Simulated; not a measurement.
# Pulling apart: 1-atom Al bridge, between Al (111) faces with pyramids, part 4 of 7

Aim: conductance and force as the electrodes are drawn apart.

DFT PBE, plane waves, PAW; relaxation of a junction, electrodes held but for their tips (the session's first sound run).

So far, conductance of the junction (G₀): step 3 (transmission, displacement 0 Å) 1.01; step 5 (displacement 0.3 Å) 1.10; step 7 (displacement 0.6 Å) 1.09.

## (8) Relaxing the junction, displacement 0.9 Å

This step: DFT PBE, plane waves, PAW; relaxation of a junction, electrodes held but for their tips.

The electrodes are moved to a displacement of 0.9 Å, starting from the last relaxed geometry, with the added length put in thirds behind each tip atom and into one gap between the tips; the free atoms then relax.

The cell differs from the one that the last finished run ended in (c 26.408 → 26.708 Å).

input.yaml

```yaml
crystal:
  lattice:
    - [8.570134188, 0.0, 0.0]
    - [4.285067094, 7.4219539206, 0.0]
    - [0.0, 0.0, 26.7079869883]
  atoms:
    - { symbol: Al, position: [0.722222222, 0.722222222, 0.0] }
    - { symbol: Al, position: [0.722222222, 0.055555556, 0.0] }
    - { symbol: Al, position: [0.722222222, 0.388888889, 0.0] }
    - { symbol: Al, position: [0.055555556, 0.722222222, 0.0] }
    - { symbol: Al, position: [0.055555556, 0.055555556, 0.0] }
    - { symbol: Al, position: [0.055555556, 0.388888889, 0.0] }
    - { symbol: Al, position: [0.388888889, 0.722222222, 0.0] }
    - { symbol: Al, position: [0.388888889, 0.055555556, 0.0] }
    - { symbol: Al, position: [0.388888889, 0.388888889, 0.0] }
    - { symbol: Al, position: [0.833333334, 0.833333333, 0.087333242] }
    - { symbol: Al, position: [0.833333333, 0.166666667, 0.087333242] }
    - { symbol: Al, position: [0.833333333, 0.5, 0.087333242] }
    - { symbol: Al, position: [0.166666667, 0.833333333, 0.087333242] }
    - { symbol: Al, position: [0.166666667, 0.166666667, 0.087333242] }
    - { symbol: Al, position: [0.166666667, 0.5, 0.087333242] }
    - { symbol: Al, position: [0.5, 0.833333333, 0.087333242] }
    - { symbol: Al, position: [0.5, 0.166666667, 0.087333242] }
    - { symbol: Al, position: [0.5, 0.5, 0.087333242] }
    - { symbol: Al, position: [0.944444444, 0.944444444, 0.174666484] }
    - { symbol: Al, position: [0.944444444, 0.277777778, 0.174666484] }
    - { symbol: Al, position: [0.944444445, 0.611111111, 0.174666484] }
    - { symbol: Al, position: [0.277777778, 0.944444444, 0.174666484] }
    - { symbol: Al, position: [0.277777778, 0.277777778, 0.174666484] }
    - { symbol: Al, position: [0.277777778, 0.611111111, 0.174666484] }
    - { symbol: Al, position: [0.611111112, 0.944444444, 0.174666484] }
    - { symbol: Al, position: [0.611111111, 0.277777778, 0.174666484] }
    - { symbol: Al, position: [0.611111111, 0.611111111, 0.174666484] }
    - { symbol: Al, position: [0.38891982, 0.388907636, 0.256389348] }
    - { symbol: Al, position: [0.722182728, 0.38891467, 0.256389807] }
    - { symbol: Al, position: [0.38892326, 0.722177703, 0.256389584] }
    - { symbol: Al, position: [0.500015163, 0.500000191, 0.340299461] }
    - { symbol: Al, position: [0.500612262, 0.500000538, 0.452144411] }
    - { symbol: Al, position: [0.500045023, 0.499999912, 0.571784158] }
    - { symbol: Al, position: [0.611002596, 0.610991927, 0.656169019] }
    - { symbol: Al, position: [0.278026836, 0.610991991, 0.656167152] }
    - { symbol: Al, position: [0.611002668, 0.278016117, 0.65616812] }
    - { symbol: Al, position: [0.388888889, 0.388888889, 0.738000274] }
    - { symbol: Al, position: [0.388888889, 0.722222222, 0.738000274] }
    - { symbol: Al, position: [0.388888889, 0.055555556, 0.738000274] }
    - { symbol: Al, position: [0.722222222, 0.388888889, 0.738000274] }
    - { symbol: Al, position: [0.722222222, 0.722222222, 0.738000274] }
    - { symbol: Al, position: [0.722222222, 0.055555556, 0.738000274] }
    - { symbol: Al, position: [0.055555556, 0.388888889, 0.738000274] }
    - { symbol: Al, position: [0.055555556, 0.722222222, 0.738000274] }
    - { symbol: Al, position: [0.055555556, 0.055555556, 0.738000274] }
    - { symbol: Al, position: [0.5, 0.5, 0.825333516] }
    - { symbol: Al, position: [0.5, 0.833333333, 0.825333516] }
    - { symbol: Al, position: [0.5, 0.166666667, 0.825333516] }
    - { symbol: Al, position: [0.833333333, 0.5, 0.825333516] }
    - { symbol: Al, position: [0.833333334, 0.833333333, 0.825333516] }
    - { symbol: Al, position: [0.833333333, 0.166666667, 0.825333516] }
    - { symbol: Al, position: [0.166666667, 0.5, 0.825333516] }
    - { symbol: Al, position: [0.166666667, 0.833333333, 0.825333516] }
    - { symbol: Al, position: [0.166666667, 0.166666667, 0.825333516] }
    - { symbol: Al, position: [0.611111111, 0.611111111, 0.912666758] }
    - { symbol: Al, position: [0.611111112, 0.944444444, 0.912666758] }
    - { symbol: Al, position: [0.611111111, 0.277777778, 0.912666758] }
    - { symbol: Al, position: [0.944444445, 0.611111111, 0.912666758] }
    - { symbol: Al, position: [0.944444444, 0.944444444, 0.912666758] }
    - { symbol: Al, position: [0.944444444, 0.277777778, 0.912666758] }
    - { symbol: Al, position: [0.277777778, 0.611111111, 0.912666758] }
    - { symbol: Al, position: [0.277777778, 0.944444444, 0.912666758] }
    - { symbol: Al, position: [0.277777778, 0.277777778, 0.912666758] }
kpoints:
  mp_grid: { grid: [2, 2, 1] }
scf:
  occupations: { method: fermi_dirac, width: 0.1 }
hamiltonian:
  xc: pbe
relax:
  constraints:
    - { sites: [0, 1, 2, 3, 4, 5, 6, 7, 8, 9, 10, 11, 12, 13, 14, 15, 16, 17, 18, 19, 20, 21, 22, 23, 24, 25, 26, 36, 37, 38, 39, 40, 41, 42, 43, 44, 45, 46, 47, 48, 49, 50, 51, 52, 53, 54, 55, 56, 57, 58, 59, 60, 61, 62] }
  f_tol: 0.05
  max_steps: 45
```

Launch:

```sh
$ dft run input.yaml --threads 16 --pin off --max-ram 61440MiB --backend cuda --events-out ev --progress --plain --runs-dir out --max-vram 78GiB
```

Numbers of over 12 decimals in the logs are rounded to 6 here.

What it wrote:

```text
[...]
Crystal: 63 atoms, lattice volume = 1698.819 Å³
Basis set: ecut = 420 eV, 33239 PW (Γ), exchange–correlation on 120×120×360 points (8 copies of the dense FFT grid, shifted against one another)
Bands: 158, of which v1, the nominal top of the filled ones, is band 95 counted from 1 (94 counted from 0)
Symmetry: 1 space group operations
[...]
k-points: 4
[...]
- { symbol: Al, position: [0.722222, 0.388889, 0.0] }
    - { symbol: Al, position: [0.055556, 0.722222222, 0.0] }
    - { symbol: Al, position: [0.055556, 0.055556, 0.0] }
    - { symbol: Al, position: [0.055556, 0.388889, 0.0] }
    - { symbol: Al, position: [0.388889, 0.722222222, 0.0] }
    - { symbol: Al, position: [0.388889, 0.055556, 0.0] }
[...]
- { symbol: Al, position: [0.944444, 0.277777778, 0.912667] }
    - { symbol: Al, position: [0.277778, 0.611111111, 0.912667] }
    - { symbol: Al, position: [0.277778, 0.944444, 0.912667] }
    - { symbol: Al, position: [0.277778, 0.277777778, 0.912667] }
[key lines of the parts left out:]
SCF converged after 6 iterations
```

It took 2.3 s on 1 × NVIDIA GB200 with 16 threads of Arm Neoverse V2, shared host; peak memory 1.3 GiB.

Step by step:

```
step  energy less that of the first step (eV)  largest force component (eV/Å)
   1                                   0.0000                          0.4526
   2                                  -0.0303                          0.1688
   3                                  -0.0382                          0.0293
```

The atoms that moved most (Å):

```
atom      dx     dy      dz  length
Al31   0.000  0.000  -0.099   0.099
Al33   0.000  0.000   0.088   0.088
Al32  -0.004  0.000  -0.011   0.012
```

The largest force component on a free atom ends at 0.029 eV/Å, under the limit of 0.05. The apex atoms end 6.37 Å apart, and their nearest bridge atoms lie at 3.08 Å (Al–Al) and 3.29 Å (Al–Al).

## (9) The open system, displacement 0.9 Å

This step: DFT PBE, plane waves, PAW; transmission of a junction between electrodes.

The transmission is computed for this geometry in the same way.

Edit input.yaml of step 8 so:

```diff
@@ -33,11 +33,11 @@
     - { symbol: Al, position: [0.611111111, 0.611111111, 0.174666484] }
-    - { symbol: Al, position: [0.38891982, 0.388907636, 0.256389348] }
-    - { symbol: Al, position: [0.722182728, 0.38891467, 0.256389807] }
-    - { symbol: Al, position: [0.38892326, 0.722177703, 0.256389584] }
-    - { symbol: Al, position: [0.500015163, 0.500000191, 0.340299461] }
-    - { symbol: Al, position: [0.500612262, 0.500000538, 0.452144411] }
-    - { symbol: Al, position: [0.500045023, 0.499999912, 0.571784158] }
-    - { symbol: Al, position: [0.611002596, 0.610991927, 0.656169019] }
-    - { symbol: Al, position: [0.278026836, 0.610991991, 0.656167152] }
-    - { symbol: Al, position: [0.611002668, 0.278016117, 0.65616812] }
+    - { symbol: Al, position: [0.3888950595, 0.3888915257, 0.2563469779] }
+    - { symbol: Al, position: [0.7222160551, 0.3888937929, 0.2563472648] }
+    - { symbol: Al, position: [0.3888962183, 0.7222147379, 0.2563471199] }
+    - { symbol: Al, position: [0.5000015484, 0.5000000038, 0.3366003996] }
+    - { symbol: Al, position: [0.5001708554, 0.5000001407, 0.4517370688] }
+    - { symbol: Al, position: [0.5000128632, 0.4999999803, 0.5750609836] }
+    - { symbol: Al, position: [0.61097041, 0.6109673277, 0.656158702] }
+    - { symbol: Al, position: [0.2780686517, 0.6109671092, 0.6561580288] }
+    - { symbol: Al, position: [0.6109702497, 0.2780654586, 0.6561583512] }
     - { symbol: Al, position: [0.388888889, 0.388888889, 0.738000274] }
@@ -70,3 +70,3 @@
 kpoints:
-  mp_grid: { grid: [2, 2, 1] }
+  mp_grid: { grid: [4, 4, 1] }
 scf:
@@ -75,6 +75,10 @@
   xc: pbe
-relax:
-  constraints:
-    - { sites: [0, 1, 2, 3, 4, 5, 6, 7, 8, 9, 10, 11, 12, 13, 14, 15, 16, 17, 18, 19, 20, 21, 22, 23, 24, 25, 26, 36, 37, 38, 39, 40, 41, 42, 43, 44, 45, 46, 47, 48, 49, 50, 51, 52, 53, 54, 55, 56, 57, 58, 59, 60, 61, 62] }
-  f_tol: 0.05
-  max_steps: 45
+output:
+  transmission:
+    leads: [[54, 0]]
+    e_range: [-0.42, 0.42]
+    de: 0.035
+    kmesh: [4, 4]
+  write_potential: true
+  write_density: true
+  volumetric_format: npy
```

What it wrote:

```text
[...]
Crystal: 63 atoms, lattice volume = 1698.819 Å³
Basis set: ecut = 420 eV, 33239 PW (Γ)
Bands: 158, of which v1, the nominal top of the filled ones, is band 95 counted from 1 (94 counted from 0)
Symmetry: 1 space group operations
[...]
k-points: 10 of 16 (time reversal used)
[...]
SCF converged after 10 iterations
[...]
--- Transmission ---
  basis      : 559 plane waves across, 33 finite elements along
  points     : 10, standing for a mesh of 4 x 4
  on the GPU : 10 of these points
[...]
filled         : 0.6 meV under the level at which it is neutral
    channels       : 1.206250e1 a spin
[...]
junction   : crystal 0 to crystal 0, -0.47 to 23.91 Å
    transmission   : 9.858587e-1 a spin
[...]
resistance     : 7.6308e-3 Ω µm² beyond half of each lead's own
```

Wall time 83 s (1 × NVIDIA GB200 with 16 threads); peak memory 7.4 GiB.

The transmission, one spin by energy, zero at the Fermi level:

```
energy (eV)  transmission, one spin
     -0.420                   0.995
     -0.385                   0.997
     -0.315                   0.996
     -0.280                   0.993
     -0.210                   0.993
     -0.175                   0.993
     -0.140                   0.993
     -0.070                    1.00
     -0.035                   0.983
      0.000                   0.986
      0.035                   0.985
      0.070                   0.985
      0.140                    1.00
      0.175                    1.03
      0.210                    1.09
      0.280                    1.25
      0.315                    1.39
      0.385                    1.62
      0.420                    1.89
```

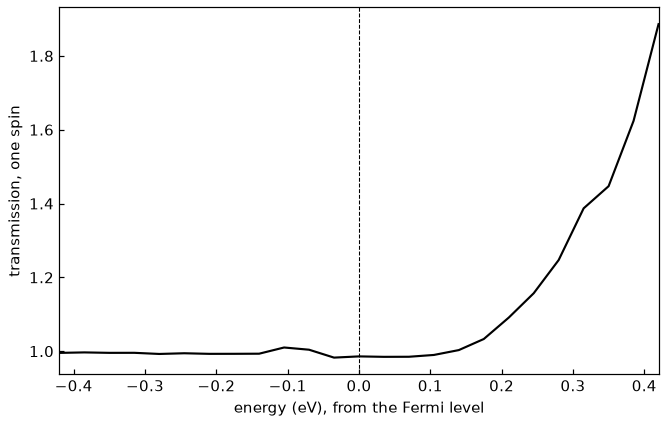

Transmission, one spin against energy.

The conductance is 0.987 G₀. The conductance is 0.91 times that of the last run that gave one. The lead's Hamiltonian steps by 26.3 meV, which the program calls too much for a lead. The largest term of the program's error estimate is over 1000 %, from the steps of its leads' Hamiltonians or their offsets.

## (10) Relaxing the junction, displacement 1.2 Å

This step: DFT PBE, plane waves, PAW; relaxation of a junction, electrodes held but for their tips.

The electrodes are moved to a displacement of 1.2 Å, starting from the last relaxed geometry, with the added length put in thirds behind each tip atom and into one gap between the tips; the free atoms then relax.

The cell differs from the one that the last finished run ended in (c 26.708 → 27.008 Å).

input.yaml

```yaml
crystal:
  lattice:
    - [8.570134188, 0.0, 0.0]
    - [4.285067094, 7.4219539206, 0.0]
    - [0.0, 0.0, 27.0079869883]
  atoms:
    - { symbol: Al, position: [0.722222222, 0.722222222, 0.0] }
    - { symbol: Al, position: [0.722222222, 0.055555556, 0.0] }
    - { symbol: Al, position: [0.722222222, 0.388888889, 0.0] }
    - { symbol: Al, position: [0.055555556, 0.722222222, 0.0] }
    - { symbol: Al, position: [0.055555556, 0.055555556, 0.0] }
    - { symbol: Al, position: [0.055555556, 0.388888889, 0.0] }
    - { symbol: Al, position: [0.388888889, 0.722222222, 0.0] }
    - { symbol: Al, position: [0.388888889, 0.055555556, 0.0] }
    - { symbol: Al, position: [0.388888889, 0.388888889, 0.0] }
    - { symbol: Al, position: [0.833333334, 0.833333333, 0.08636316] }
    - { symbol: Al, position: [0.833333333, 0.166666667, 0.08636316] }
    - { symbol: Al, position: [0.833333333, 0.5, 0.08636316] }
    - { symbol: Al, position: [0.166666667, 0.833333333, 0.08636316] }
    - { symbol: Al, position: [0.166666667, 0.166666667, 0.08636316] }
    - { symbol: Al, position: [0.166666667, 0.5, 0.08636316] }
    - { symbol: Al, position: [0.5, 0.833333333, 0.08636316] }
    - { symbol: Al, position: [0.5, 0.166666667, 0.08636316] }
    - { symbol: Al, position: [0.5, 0.5, 0.08636316] }
    - { symbol: Al, position: [0.944444444, 0.944444444, 0.172726319] }
    - { symbol: Al, position: [0.944444444, 0.277777778, 0.172726319] }
    - { symbol: Al, position: [0.944444445, 0.611111111, 0.172726319] }
    - { symbol: Al, position: [0.277777778, 0.944444444, 0.172726319] }
    - { symbol: Al, position: [0.277777778, 0.277777778, 0.172726319] }
    - { symbol: Al, position: [0.277777778, 0.611111111, 0.172726319] }
    - { symbol: Al, position: [0.611111112, 0.944444444, 0.172726319] }
    - { symbol: Al, position: [0.611111111, 0.277777778, 0.172726319] }
    - { symbol: Al, position: [0.611111111, 0.611111111, 0.172726319] }
    - { symbol: Al, position: [0.388895059, 0.388891526, 0.25349952] }
    - { symbol: Al, position: [0.722216055, 0.388893793, 0.253499804] }
    - { symbol: Al, position: [0.388896218, 0.722214738, 0.253499661] }
    - { symbol: Al, position: [0.500001548, 0.500000004, 0.33656411] }
    - { symbol: Al, position: [0.500170855, 0.500000141, 0.450421861] }
    - { symbol: Al, position: [0.500012863, 0.49999998, 0.576078524] }
    - { symbol: Al, position: [0.61097041, 0.610967328, 0.659978031] }
    - { symbol: Al, position: [0.278068652, 0.610967109, 0.659977365] }
    - { symbol: Al, position: [0.61097025, 0.278065459, 0.659977684] }
    - { symbol: Al, position: [0.388888889, 0.388888889, 0.740910521] }
    - { symbol: Al, position: [0.388888889, 0.722222222, 0.740910521] }
    - { symbol: Al, position: [0.388888889, 0.055555556, 0.740910521] }
    - { symbol: Al, position: [0.722222222, 0.388888889, 0.740910521] }
    - { symbol: Al, position: [0.722222222, 0.722222222, 0.740910521] }
    - { symbol: Al, position: [0.722222222, 0.055555556, 0.740910521] }
    - { symbol: Al, position: [0.055555556, 0.388888889, 0.740910521] }
    - { symbol: Al, position: [0.055555556, 0.722222222, 0.740910521] }
    - { symbol: Al, position: [0.055555556, 0.055555556, 0.740910521] }
    - { symbol: Al, position: [0.5, 0.5, 0.827273681] }
    - { symbol: Al, position: [0.5, 0.833333333, 0.827273681] }
    - { symbol: Al, position: [0.5, 0.166666667, 0.827273681] }
    - { symbol: Al, position: [0.833333333, 0.5, 0.827273681] }
    - { symbol: Al, position: [0.833333334, 0.833333333, 0.827273681] }
    - { symbol: Al, position: [0.833333333, 0.166666667, 0.827273681] }
    - { symbol: Al, position: [0.166666667, 0.5, 0.827273681] }
    - { symbol: Al, position: [0.166666667, 0.833333333, 0.827273681] }
    - { symbol: Al, position: [0.166666667, 0.166666667, 0.827273681] }
    - { symbol: Al, position: [0.611111111, 0.611111111, 0.91363684] }
    - { symbol: Al, position: [0.611111112, 0.944444444, 0.91363684] }
    - { symbol: Al, position: [0.611111111, 0.277777778, 0.91363684] }
    - { symbol: Al, position: [0.944444445, 0.611111111, 0.91363684] }
    - { symbol: Al, position: [0.944444444, 0.944444444, 0.91363684] }
    - { symbol: Al, position: [0.944444444, 0.277777778, 0.91363684] }
    - { symbol: Al, position: [0.277777778, 0.611111111, 0.91363684] }
    - { symbol: Al, position: [0.277777778, 0.944444444, 0.91363684] }
    - { symbol: Al, position: [0.277777778, 0.277777778, 0.91363684] }
kpoints:
  mp_grid: { grid: [2, 2, 1] }
scf:
  occupations: { method: fermi_dirac, width: 0.1 }
hamiltonian:
  xc: pbe
relax:
  constraints:
    - { sites: [0, 1, 2, 3, 4, 5, 6, 7, 8, 9, 10, 11, 12, 13, 14, 15, 16, 17, 18, 19, 20, 21, 22, 23, 24, 25, 26, 36, 37, 38, 39, 40, 41, 42, 43, 44, 45, 46, 47, 48, 49, 50, 51, 52, 53, 54, 55, 56, 57, 58, 59, 60, 61, 62] }
  f_tol: 0.05
  max_steps: 45
```

What it wrote:

```text
[...]
Crystal: 63 atoms, lattice volume = 1717.901 Å³
Basis set: ecut = 420 eV, 33589 PW (Γ), exchange–correlation on 120×120×384 points (8 copies of the dense FFT grid, shifted against one another)
Bands: 158, of which v1, the nominal top of the filled ones, is band 95 counted from 1 (94 counted from 0)
Symmetry: 1 space group operations
[...]
k-points: 4
[...]
- { symbol: Al, position: [0.722222, 0.388889, 0.0] }
    - { symbol: Al, position: [0.055556, 0.722222222, 0.0] }
    - { symbol: Al, position: [0.055556, 0.055556, 0.0] }
    - { symbol: Al, position: [0.055556, 0.388889, 0.0] }
    - { symbol: Al, position: [0.388888889, 0.722222222, 0.0] }
    - { symbol: Al, position: [0.388889, 0.055556, 0.0] }
[...]
- { symbol: Al, position: [0.944444, 0.277777778, 0.913637] }
    - { symbol: Al, position: [0.277778, 0.611111111, 0.913637] }
    - { symbol: Al, position: [0.277778, 0.944444, 0.913637] }
    - { symbol: Al, position: [0.277778, 0.277777778, 0.913637] }
[key lines of the parts left out:]
SCF converged after 4 iterations
```

The job ended after 3.5 s (1 × NVIDIA GB200 with 16 threads; peak memory 1.3 GiB; 11 s of CPU time).

The largest force component on a free atom ends at 0.033 eV/Å, under the limit of 0.05. The apex atoms end 6.77 Å apart, and their nearest bridge atoms lie at 2.83 Å (Al–Al) and 3.94 Å (Al–Al).

(Continued in part 5 of 7.)

[Logs are printed without paths, hosts, clocks, repeated set-up lines and the standing remarks that a program may print on its own settings, such as how far it seeks lower states.]

[Hosts, paths, dates, database ids (printed as entryN), source tags and the programs' standing remarks are cut or masked in the printed files.]
